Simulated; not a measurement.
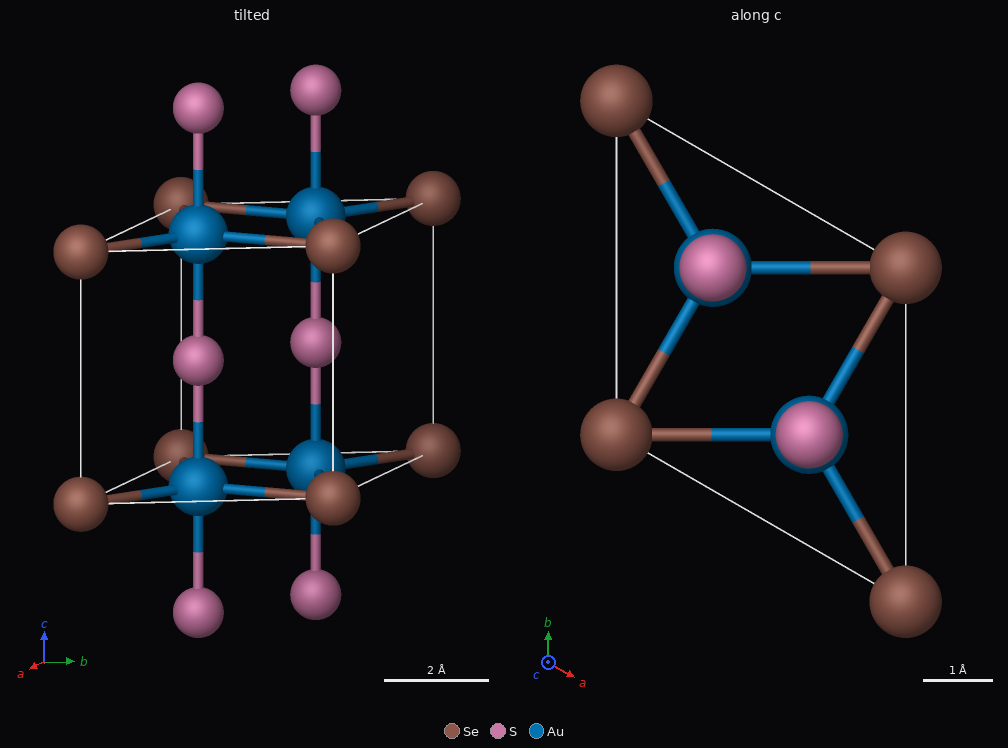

Shown here is a ball-and-stick view of the crystal, taken slightly off an axis and along the c axis. Lines trace the edges of the conventional unit cell. A few atoms beyond the faces are included. Cell: a = 4.90 Å, b = 4.90 Å, c = 4.97 Å, α = 90.00°, β = 90.00°, γ = 120.00°.

The structure was taken from a random cell made by a generator, so it need not be a real form of the compound. Earlier steps of the study may have refined or changed the cell and positions. A calculation with the program used it as input.

Q: Explain the picture.

A: The formula is Au₂SeS₂. The atoms follow space group P6/mmm (No. 191); the Bravais lattice is primitive hexagonal. The cell holds 5 atoms (2 Au, 1 Se, 2 S), Z = 1. The neighbours of Se are six Au at about 2.8 Å. The S atoms are each bonded to two Au in a linear arrangement at about 2.5 Å. Not all metal-metal contacts are counted. The bonds build a three-dimensional framework.

Theory: DFT PBE, scalar-relativistic, plane waves, PAW. Numerical settings: a 420 eV plane-wave basis, a 12×12×8 k-point grid, Gaussian smearing of 0.1 eV, no spin polarisation.

Q: Is the electronic structure metallic or gapped?

A: A metal: bands cross the Fermi level.

Q: How charged are the atoms, by the Bader scheme?

A: Au +0.17 e; Se -0.12 e; S -0.11 e.

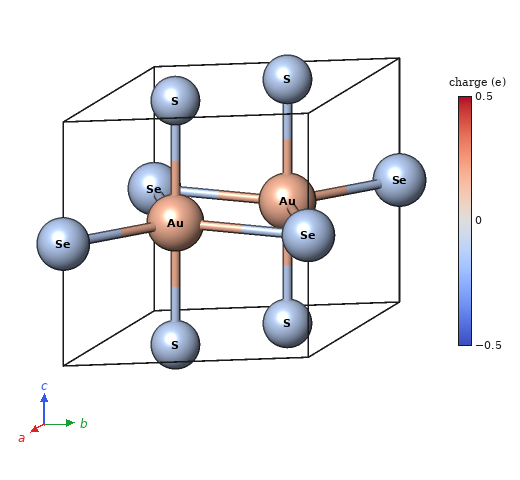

The atoms coloured by those charges. The run's cell of 5 atoms is drawn, so axes and origin can differ from the first picture.

Q: Are forces and stress small enough to call this relaxed?

A: Yes. All forces vanish to within 0.01 eV/Å. The pressure is 0.0 GPa, close to zero.

The PBE single point behind this (5 atoms in its input) took 86 s of wall time on one thread of Arm Neoverse V2, with a peak memory of 0.72 GiB. Command: `dft run input.yaml --threads 1 --pin off --max-ram 2048MiB --backend cpu --events-out ev --progress --plain --runs-dir out`. The host was shared, so the time is rough. The program was a development build.
